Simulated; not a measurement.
# Single-point calculation of Co

Co (P6₃/mmc, 2 atoms in the cell), set up with DFT, PBEsol, plane waves, norm-conserving potentials, Ueff = 4 eV on Co f.

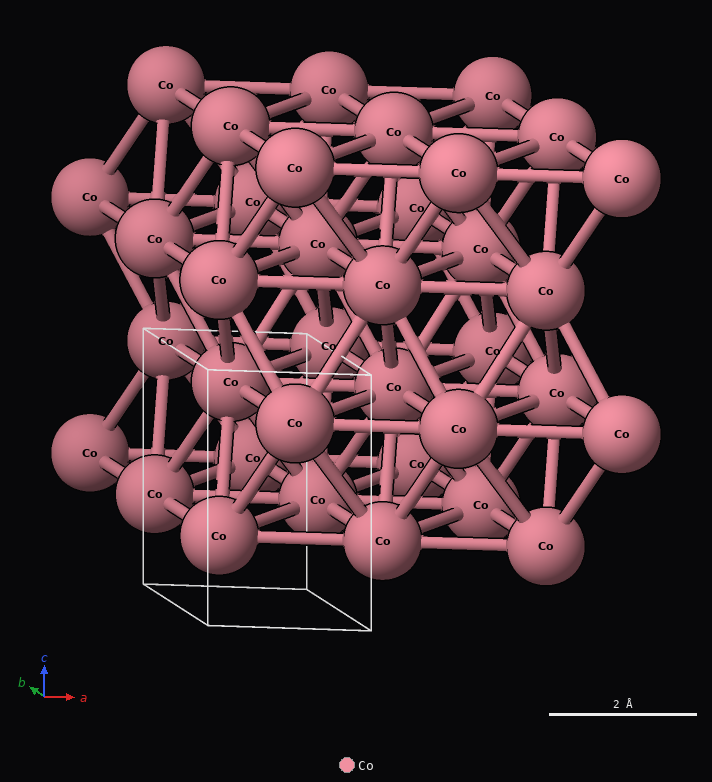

**Figure 1.** The input geometry (ball-and-stick view of the cell of the calculation, repeated 3 × 3 × 2, seen slightly off an axis). An atom can appear more than once, as a periodic image. Near neighbours in the periodic cell (some may lie outside the picture): Co has 12 Co at 2.23 to 2.24 Å.

Outcome:

- outcome: refused by the program
- space group (tolerance 0.01 Å): P6₃/mmc (194)
- hardware: 1 thread of Arm Neoverse V1, 112 GiB of memory available, shared host

This input holds a deliberate fault: a U on a shell that isn't there (`hamiltonian.hubbard`). The program refused the input: “inconsistent input (hamiltonian.hubbard.sites[].l, hamiltonian.hubbard.sites[].shell): the file of Co doesn't list 4f, and it can't be added: PBE doesn't bind the shell 4f of the free atom, whose level lies at +1.10 eV …”

The input:
```yaml
crystal:
  lattice:
    - [2.241871959, 0.0, 0.0]
    - [-1.1209359795, 1.9415180685, 0.0]
    - [0.0, 0.0, 3.6234473867]
  atoms:
    - { symbol: Co, position: [0.3333333333, 0.6666666667, 0.25], spin: 1.7 }
    - { symbol: Co, position: [0.6666666667, 0.3333333333, 0.75], spin: 1.7 }
magnetization:
  spin_polarized: true
kpoints:
  mp_grid: { grid: [20, 20, 11] }
scf:
  occupations: { method: fermi_dirac, width: 0.05 }
  max_iter: 100
hamiltonian:
  xc: pbesol
  pseudopotentials: { kind: nc }
  hubbard: { sites: [{ species: Co, l: f, u_eff: 4.0 }] }
output:
  forces: true
  stress: true
  eigenvalues: true
```

Launched with:
```bash
dft run input.yaml --threads 1 --pin off --max-ram 3072MiB --backend cpu --events-out ev --progress --plain --runs-dir out
```

Log:
```
Error: inconsistent input (hamiltonian.hubbard.sites[].l, hamiltonian.hubbard.sites[].shell): the file of Co doesn't list 4f, and it can't be added: PBE doesn't bind the shell 4f of the free atom, whose level lies at +1.10 eV. Type an atom or ion with it (hamiltonian.pseudopotentials.projection_atoms), take another file or name another shell
```

The run behind this (2 atoms in its input) lasted 0.06 s of wall time on one thread of Arm Neoverse V1. The machine was shared, so the time is rough. The program was a development build.
